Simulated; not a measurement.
# GdCl3 (ReO3 type): from the first guess to the electronic structure, part 3 of 3

Task: find the zero-pressure cell of GdCl3 (ReO3 type) and describe its electrons. The start comes from a prototype table, not from a measured structure.

DFT PBEsol, scalar-relativistic, plane waves, PAW.

## (7) Bands and density of states at the final cell

The input, input.yaml:

```yaml
crystal:
  lattice:
    - [5.2825175007, 0.0, 0.0]
    - [0.0, 5.2825175007, 0.0]
    - [0.0, 0.0, 5.2825175007]
  atoms:
    - { symbol: Gd, position: [0.0, 0.0, 0.0], spin: 7.56 }
    - { symbol: Cl, position: [0.5, 0.0, 0.0] }
    - { symbol: Cl, position: [0.0, 0.0, 0.5] }
    - { symbol: Cl, position: [0.0, 0.5, 0.0] }
basis:
  ecutwfc: 420
  ecutrho_ratio: 4
kpoints:
  mp_grid: { grid: [6, 6, 6] }
  band_path:
    path:
      - [[0.0, 0.0, 0.0], [0.0, 0.5, 0.0], [0.5, 0.5, 0.0], [0.0, 0.0, 0.0], [0.5, 0.5, 0.5], [0.0, 0.5, 0.0]]
      - [[0.5, 0.5, 0.5], [0.5, 0.5, 0.0]]
    npoints: 14
hamiltonian:
  xc: pbesol
scf:
  occupations: { method: gaussian, width: 0.05 }
  lower_state_search: "off"
  n_extra_bands: 18
output:
  forces: true
  stress: true
  eigenvalues: true
  populations: true
  hubbard: { sites: [{ species: Gd, l: f }] }
  dos: { projected: true, de: 0.02, nscf_kmesh: { grid: [9, 9, 9] } }
  bader: false
  write_density: true
  write_potential: true
  elf: true
  volumetric_format: npy
magnetization:
  spin_polarized: true
checkpoint:
  read: start.run
  write: ck
  compress: false
  write_wavefunctions: false
  write_every: 100000
```

It reads its starting density from start.run, saved by an earlier run on this cell.

Command:

```console
dft run input.yaml --threads 4 --pin off --max-ram 4096MiB --backend cpu --events-out ev --progress --plain --runs-dir out
```

Output:

```text
Warning: RAYON_NUM_THREADS=4 ignored (pool sized by the plan → 4); use --threads N
Gd: projections on atomic orbitals take those of the free atom [Kr 4d10] 4f7 5s2 5p6 5d1 6s2, of charge +0.00 (hamiltonian.pseudopotentials.projection_atoms); the dataset's partial waves leave at most 2.5e-4 of an orbital's norm unspanned inside its sphere
scf.n_extra_bands = 18 over 20 filled bands (N_el = 39.0): the run solves 38 bands
Engine: dft, aarch64-unknown-linux-gnu
Pseudopotentials: kind: paw
Pseudopotential: Gd, paw, valence charge 18, recommended cutoff 420 eV (normal), Gd.paw
Pseudopotential: Cl, paw, valence charge 7, recommended cutoff 420 eV (normal), Cl.paw
Functional definition: PBEsol
  exchange = pbesol_x
  correlation = pbesol_c
Crystal: 4 atoms, lattice volume = 147.409 Å³
Basis set: ecut = 420 eV, 2897 PW (Γ), exchange–correlation on 72×72×72 points (8 copies of the dense FFT grid, shifted against one another)
Bands: 38, of which v1, the nominal top of the filled ones, is band 20 counted from 1 (19 counted from 0)
Symmetry: 48 space group operations
Space group: Pm-3m (ITA 221), of the structure as read, at distance tolerance 5.3e-5 Å
Magnetic group: BNS 221.92 (UNI 1594), of the structure as read, at distance tolerance 5.3e-5 Å
k-points: 20 of 216
Non-local potential: Gd, projectors of the file, l = 0: 3, l = 1: 2, l = 2: 2, l = 3: 3
Non-local potential: Cl, projectors of the file, l = 0: 2, l = 1: 2, l = 2: 2
PAW form: soft (Blöchl's): semilocal exchange-correlation on the pseudo side does not see the compensation charge
PAW frozen core: Gd, regenerated for the run's functional, and the local potential with it (the file was generated under x = pbe(κ = 0.804, μ = 0.2195149727645171), c = pbe(β = 0.06672455060314922))
PAW frozen core: Cl, regenerated for the run's functional, and the local potential with it (the file was generated under x = pbe(κ = 0.804, μ = 0.2195149727645171), c = pbe(β = 0.06672455060314922))
PAW one-centre angular grid: Gd, 590 points (default); XC on 64 Gauss nodes
PAW one-centre angular grid: Cl, 110 points (default); XC on 64 Gauss nodes
Initial density: read from a saved state, or passed on in memory by an earlier SCF of this step, an earlier step, the calling program or the single point that the run made first
Stability of the state it starts from, as read at its close in the collinear treatment: not read negative (Ritz values of 1 − χ₀K, real part plus size of imaginary part, from 0.70 to 0.95, by its mixing steps under the symmetry group of the SCF that read it); its run was given moments
Starting moments: Σ|m| = 7.56 μB on 1 of 4 sites; this step starts from the density that it was given
Initial wavefunctions: pseudopotential atomic-orbital guess
Functional: x = pbesol(κ = 0.804, μ = 0.12345679012345678), c = pbesol(β = 0.046)
iter 1 solved again at ethr=2.56e-7 eV; its pass at ethr=3.10e-3 eV (dr2=1.00e-4 eV) is discarded
SCF iter   1: F=—  HF=-12419.211776 eV  |F-HF|=—  |Δ(HF+E_count)|=         —  Δρ=1.22e-6 (↑5.59e-7 ↓1.22e-6)  dr2=2.89e-9  dr2_m=6.32e-10  M=7.000 μB ∫|m|=7.012 μB  β_m=0.30  ethr=2.56e-7  ⟨swp⟩=3.3  Hψ=11369  notcnv=0
eigensolver tolerance schedule: the retry pair's looser diagonalisation over-reported the residual by 34645.92 of it (diagonalisation noise at an unbounded share of the residual, at the tolerance the schedule requests for it); recorded, not acted on — ethr = c·dr2/N_el stays at c = 1.0e-1
preconditioner: auto → Resta (q_TF=auto, 2.186 Å⁻¹)  ε∞=2.7  [insulator: Δε(μ)=2.566 eV  Ē_g=14.422 eV  σ=0.050 eV  W_gap=1.00  n_scr=26 (ndim 8)  ℏωp=18.6 eV  f_vac=0.288  D(μ)=0.00/eV (n_scr^D=0)  ε∞_Penn≈2.7]
spin=Collinear: Resta preconditioning applied to the charge; magnetization (m = ρ↑ − ρ↓) channel mixes plain (no charge-response kernel on spin).
SCF iter   2: F=—  HF=-12419.211779 eV  |F-HF|=—  |Δ(HF+E_count)|=   2.34e-6  Δρ=6.19e-7 (↑6.19e-7 ↓5.07e-7)  dr2=1.06e-9  dr2_m=1.72e-10  M=7.000 μB ∫|m|=7.012 μB  β_m=0.49  ethr=7.40e-12  ⟨swp⟩=11.7  Hψ=9082  notcnv=0
SCF iter   3: F=-12419.211779 eV  HF=-12419.211779 eV  |F-HF|=2.13e-9  |Δ(HF+E_count)|=   3.67e-9  Δρ=4.36e-7 (↑2.46e-7 ↓4.36e-7)  dr2=7.07e-10  dr2_m=4.36e-11  M=7.000 μB ∫|m|=7.012 μB  ethr=2.71e-12  ⟨swp⟩=4.3  Hψ=5953  notcnv=0
SCF 1 converged in 3 iterations: F = -12419.211779 eV  dr2 = 7.07e-10
NSCF: frozen V_eff on 86 k-points
NSCF: frozen V_eff on 35 k-points
WARN: The input density's exchange-correlation potential varies sharply where the density is thin. Do not read a vacuum level from v_tot or v_xc, or from such a field of the output density. On a cell that repeats whose density bears no net charge and no dipole along the vacuum's axis use v_es (v_loc + v_h of the components); under efield.dipole_correction with no amplitude use v_es + v_field, which holds any external_charges[].barrier, or the levels of the report's work_function block, which leave it out; under a non-zero efield.amplitude the vacuum is tilted and has no level; on a cell that repeats and bears such a dipole with no correction it is tilted too, and efield.dipole_correction with no amplitude gives each side of its ramp a level where efield: is served; in a cell that repeats whose density bears a net charge (total_charge, or a fill off its count) it is curved and has none; of a slab under crystal.periodic whose density bears no net charge use v_es, which has a level on each side, short of where the two are joined; of another it falls or rises all the way out and has none; of a slab beside external_charges read slab_vacuum_level instead, which it has where they leave it neutral. The grid or the basis barely resolves most such structure, and the values can differ between equally converged runs; as a rule a tighter scf.convergence.dr2_threshold does not remove it. Where the density itself ripples (under the LDA too) a higher basis.ecutwfc lessens it. The files hold the spikes' plane waves up to the density's cutoff. Files: v_tot and the like, and their columns of v_z.tsv (output.write_potential); v_xc and the like, and their columns of v_comp_z.tsv (output.write_potential_components); where files of the output density stand in their place, no point of their own thin density is over the threshold below, and this is of outcome.potential() and, of a run that writes arrays (npy), the arrays of these names. Measured: with its Gaussian average of σ = 0.25 Å subtracted twice, the exchange-correlation potential is over 0.1 eV at 371 of the grid points where the equally averaged density (valence and model cores) is under 1e-3 e/Å³, and 2.34 eV at the most among them, at an averaged density of 2.8e-4 e/Å³. See output.write_potential in the manual, Limitations
SCF converged after 3 iterations
Magnetization: 7.0000 μB (23.0000 up, 16.0000 down)
Absolute magnetization: 7.0118 μB (∫|ρ↑−ρ↓|, with the PAW one-centre terms)
Spin contamination: 0.0076 ħ² per cell (⟨S²⟩ above its minimum at these occupations)
Per-site moments (μB) at R_I (Å): [(6.871241277282687, 1.089519234519375), (0.005787282538408603, 1.089519234519375), (0.005787282538409862, 1.089519234519375), (0.005787282538410009, 1.089519234519375)]
Free energy (F): -12419.211779 eV
Harris-Foulkes:  -12419.211779 eV  (|F-HF|=2.13e-9)
Internal energy: -12419.211779 eV  (E = F + TS)
E sigma→0 (E₀):  -12419.211779 eV
Fermi energy:    1.700768 eV
--- Per-component energies (eV) ---
  E_band       = -302.084892
  E_kinetic    = 884.408918
  E_local      = -4565.327474  (includes V_loc(G=0)·N_el)
  E_nonlocal   = 380.057091
  E_hartree    = 1856.467393
  E_xc         = -548.778976
  E_vxc        = -615.349295  (∫ρ·V_xc dr)
  E_paw        = -8273.260945  (= ΣΔE_a)
  E_vpaw       = -98.810432  (= ΣTr[D̂ρ^β])
  E_aug_tail   = 0.000281  (compensation charges beyond the density's cutoff)
  E_ewald      = -2153.674533
  E_core_change = 0.896467  (= ΣΔE_core)
  E_smearing   = -0.000000  (= −TS)
  E_closure    = -0.000000  (closes the sum)
  Σ components = -12419.211779   (vs F -12419.211779, Δ=0.00e0)
--- Forces (eV/Å), atoms counted from 1 ---
  atom   1  Gd    -0.00000000    -0.00000000     0.00000000
  atom   2  Cl    -0.00000000    -0.00000000    -0.00000000
  atom   3  Cl     0.00000000    -0.00000000     0.00000000
  atom   4  Cl     0.00000000     0.00000000     0.00000000
  max |Σ_I F_I| component: 1.84e-30 eV/Å
--- Stress (GPa, compression-positive) ---
       -0.000630      -0.000000       0.000000
        0.000000      -0.000630       0.000000
        0.000000       0.000000      -0.000630
  P = ⅓ Tr σ = -0.0006 GPa (-0.006 kbar)
--- Band table (eV; the first three rows and the last of 40) ---
  k-point 0 ↑: bands = ["-42.6785", "-20.1423", "-20.1423", "-20.1423", "-12.7891", "-12.4723", "-12.4723", "-2.3988", "-2.3988", "-2.3988", "-2.2188", "-2.2188", "-2.2188", "-2.1604", "-1.1744", "-1.1744", "-1.1744", "-0.0653", "-0.0653", "-0.0653", "0.1682", "0.1682", "0.1682", "4.3027", "4.3027", "4.3027", "6.0186", "6.0186", "6.3798", "8.4361", "9.9353", "9.9353", "12.8622", "12.8622", "12.8622", "13.3527", "13.3527", "13.3527"]
  k-point 1 ↑: bands = ["-42.6784", "-20.1611", "-20.1420", "-20.1420", "-12.7476", "-12.4715", "-12.4155", "-2.4075", "-2.3982", "-2.3982", "-2.2198", "-2.2130", "-2.2130", "-2.1606", "-1.4187", "-1.1415", "-1.1415", "-0.1754", "-0.1754", "-0.1417", "-0.0880", "0.1217", "0.1217", "4.3138", "4.6281", "4.6281", "6.0228", "6.3584", "6.8847", "8.7735", "9.8460", "10.2051", "12.4383", "12.4383", "12.6931", "13.1057", "13.2470", "13.2470"]
  k-point 2 ↑: bands = ["-42.6783", "-20.1980", "-20.1416", "-20.1416", "-12.6977", "-12.4700", "-12.2613", "-2.4577", "-2.3970", "-2.3970", "-2.2219", "-2.2009", "-2.2009", "-2.1609", "-1.9802", "-1.0395", "-1.0395", "-0.4672", "-0.4672", "-0.4602", "-0.1323", "0.0952", "0.0952", "4.3362", "5.3227", "5.3227", "6.0308", "6.6347", "7.8867", "9.4192", "10.2083", "10.9087", "11.9008", "11.9008", "12.3381", "12.3381", "12.7017", "12.7038"]
  k-point 19 ↓: bands = ["-39.6494", "-18.1320", "-18.1320", "-18.1320", "-12.0107", "-12.0107", "-12.0107", "-2.8127", "-2.1871", "-2.1871", "-1.4559", "-1.4559", "-1.4559", "0.4178", "0.4178", "0.4178", "2.9842", "2.9842", "2.9842", "2.9892", "2.9892", "2.9892", "3.0037", "7.7302", "7.7302", "7.7302", "8.2095", "9.4472", "9.4472", "9.4472", "11.5783", "11.5783", "11.8939", "11.8939", "11.8939", "12.1611", "12.1611", "12.1611"]
--- Löwdin populations: 4 sites ---
  site symbol       q [e]    m [muB]
     0     Gd     17.1707     6.9536
     1     Cl      7.2515     0.0134
     2     Cl      7.2515     0.0134
     3     Cl      7.2515     0.0134
  spilling = 0.001916 (of n_electrons = 39.000000)
--- Occupation matrices: 1 shell (Löwdin-built; ε = 2.00e-2, provisional) ---
  Gd0 f_4F: site group Oh (m-3m)
  Gd0 f_4F up     Tr n = 6.9970  λ = 0.999 0.999 0.999 1.000 1.000 1.000 1.000  [7× z3 0.14 (T1u 0.43) T1u(0.43)]
  Gd0 f_4F dn     Tr n = 0.1381  λ = 0.000 0.013 0.013 0.013 0.033 0.033 0.033  [7× z3 0.14 (T1u 0.43) T1u(0.43)]
  Tr n, λ and their labels are of the run-group-symmetrised matrices; stabiliser: 48 of 96 elements of G0×{1,Θ} (closed), max defect 3.9e-15 at τ = 4.2e-3
```

Wall time 21 s (4 threads of an Arm CPU, shared host); peak memory 0.75 GiB.

In short: volume 36.852 Å³/atom, pressure 0.00 GPa, mesh gap 2.57 eV, moments in the atoms' spheres Gd 6.87 μB.

Levels next to the Fermi level at the named points, in eV from the valence-band top:

| point | filled | empty |
| --- | --- | --- |
| Γ ↑ | -0.25 -0.25 -0.25 | 3.88 3.88 3.88 |
| X ↑ | -0.57 -0.33 -0.33 | 3.93 5.30 5.30 |
| M ↑ | -0.76 -0.76 -0.02 | 5.34 5.34 5.99 |
| R ↑ | -0.01 -0.01 -0.01 | 6.43 6.43 6.43 |
| Γ ↓ | -0.62 -0.62 -0.62 | 2.60 2.71 2.71 |
| X ↓ | -0.71 -0.62 -0.62 | 2.60 2.61 2.61 |
| M ↓ | -0.88 -0.88 0.00 | 2.57 2.57 2.57 |
| R ↓ | 0.00 0.00 0.00 | 2.57 2.57 2.57 |

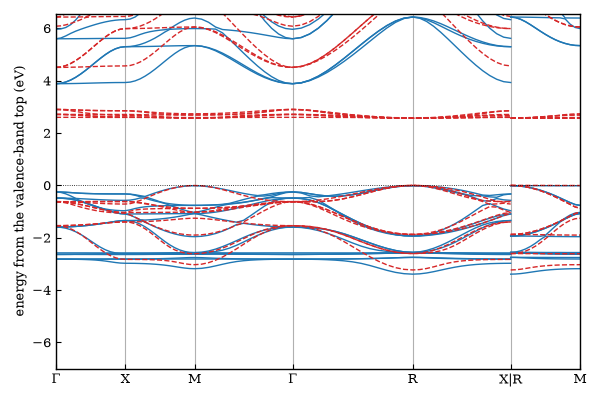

Bands along the path; spin up solid blue, spin down dashed red. Levels are joined in order of energy over 14 intervals a leg, so crossings can look like kinks. Deeper bands lie below the window.

Counts of states by energy window, in eV from the valence-band top:

| from | to | up | down | Cl 3p | Gd 4f | Gd 5d |
| --- | --- | --- | --- | --- | --- | --- |
| -7 | -6 | 0.00 | 0.00 | 0.00 | 0.00 | 0.00 |
| -6 | -5 | 0.00 | 0.00 | 0.00 | 0.00 | 0.00 |
| -5 | -4 | 0.00 | 0.00 | 0.00 | 0.00 | 0.00 |
| -4 | -3 | 0.58 | 0.10 | 0.47 | 0.09 | 0.04 |
| -3 | -2 | 8.00 | 1.58 | 2.42 | 6.57 | 0.42 |
| -2 | -1 | 3.57 | 3.70 | 6.11 | 0.28 | 0.76 |
| -1 | 0 | 3.86 | 3.61 | 7.11 | 0.19 | 0.13 |
| 0 | 1 | 0.00 | 0.00 | 0.00 | 0.00 | 0.00 |
| 1 | 2 | 0.00 | 0.00 | 0.00 | 0.00 | 0.00 |
| 2 | 3 | 0.00 | 7.00 | 0.12 | 6.81 | 0.02 |
| 3 | 4 | 0.05 | 0.00 | 0.00 | 0.00 | 0.05 |
| 4 | 5 | 1.12 | 0.37 | 0.10 | 0.00 | 1.30 |
| 5 | 6 | 1.94 | 1.44 | 0.40 | 0.01 | 2.64 |

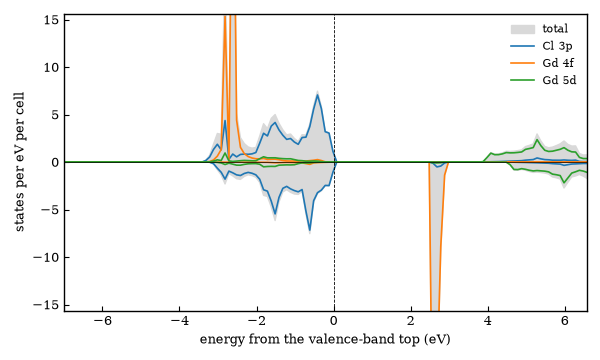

Total and projected density of states, spin up above the axis and spin down below, in bins of 0.1 eV; the range shown is -7 to 6.56637 eV. The tallest peak, 42 states per eV at -2.6 eV, runs off the scale.

The projection uses the shells of the potentials' files: it has no valence p orbitals on Gd, so such weight is missing from the shares.

How the shells are filled (orbitals counted by the eigenvalues of the occupation matrices):

| shell | channel | electrons | over 0.8 | 0.2 to 0.8 | under 0.2 |
| --- | --- | --- | --- | --- | --- |
| Gd 4f (atom 1) | up | 7.00 | 7 | 0 | 0 |
| Gd 4f (atom 1) | down | 0.14 | 0 | 0 | 7 |

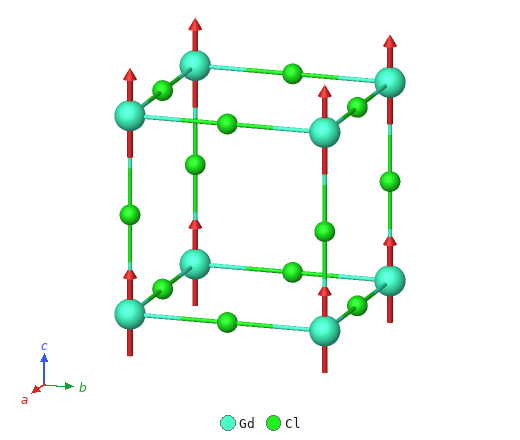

Spin moments on the atoms; the longest arrow is 6.87 μB, and the direction is arbitrary without spin–orbit coupling.

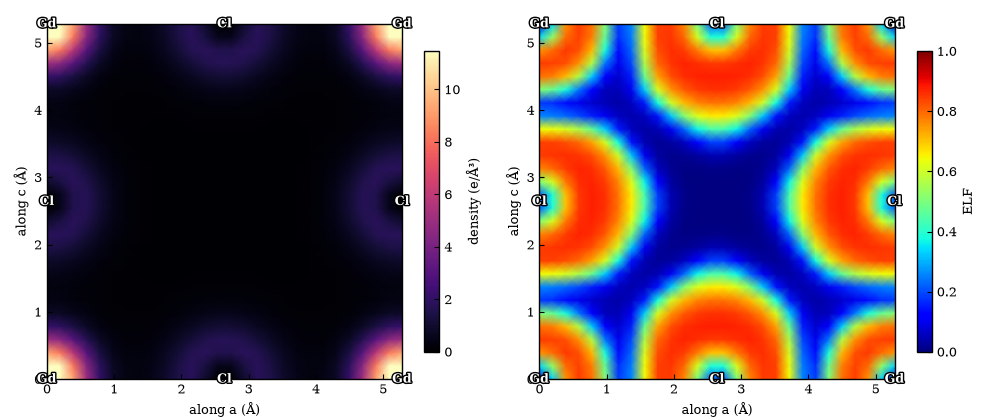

Density (left) and ELF (right) in a lattice plane of the grid's cell (edges 5.28 and 5.28 Å, at 0.000 of the third edge), which holds Gd and Cl. Only atoms in the plane are labelled; the density scale stops at 11.46 e/Å³. Both are smooth fields of the valence electrons: close to the nuclei they are not physical.

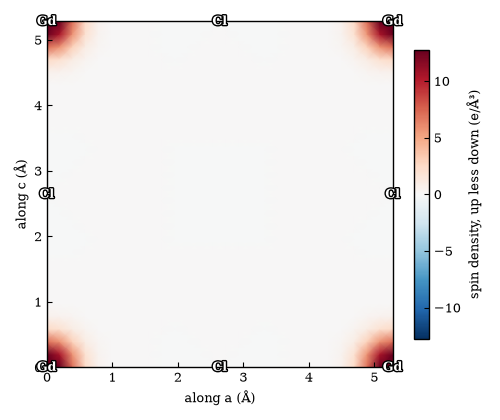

Spin density in a lattice plane of the grid's cell (edges 5.28 and 5.28 Å, at 0.000 of the third edge), which holds Gd and Cl.

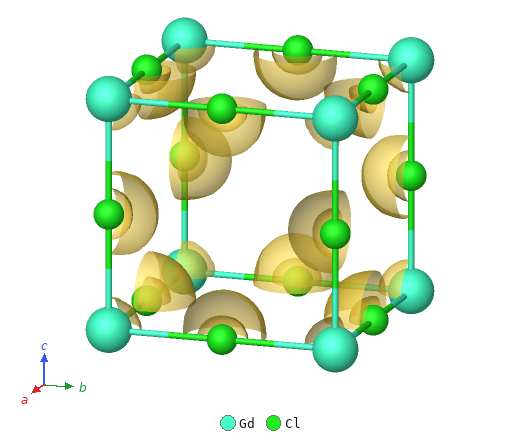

Surface of ELF = 0.82, drawn in one cell.

The highest ELF values outside the cores: 0.88 in the shell around Cl, 0.8 Å from Cl.

## (8) Summary of results

The summary covers parts 1 to 3. Changes of volume or cell count from the first structure of part 1.

| quantity | value |
| --- | --- |
| space group | Pm-3m (No. 221) |
| conventional cell | a = 5.283 Å, b = 5.283 Å, c = 5.283 Å, α = 90.00°, β = 90.00°, γ = 90.00° |
| volume | 36.852 Å³/atom |
| pressure | 0.00 GPa |
| gap | 2.57 eV on the path, direct |
| spin moments in spheres | Gd 6.87 μB |
| highest ELF outside the cores | 0.88, about 0.8 Å from Cl |

**Reading.** Over the 4 runs shown the cell moved from 41.50 to 36.85 Å³/atom, a change of -11.2 %, where the pressure is zero within 0.01 GPa. Only this one magnetic order is considered here. The valence top lies at R and the conduction bottom at R, 2.57 eV higher: a direct gap; the top 0.3 eV of the valence band is led by Cl 3p (99 % of the projected weight), the lowest 0.3 eV of the conduction band by Gd 4f (98 % of the projected weight). No U or exact exchange acts on the open f shell of Gd, so the gap holds for this level alone and is likely too small. Spin–orbit coupling is left out, though the cell holds Gd; it splits the 4f levels.
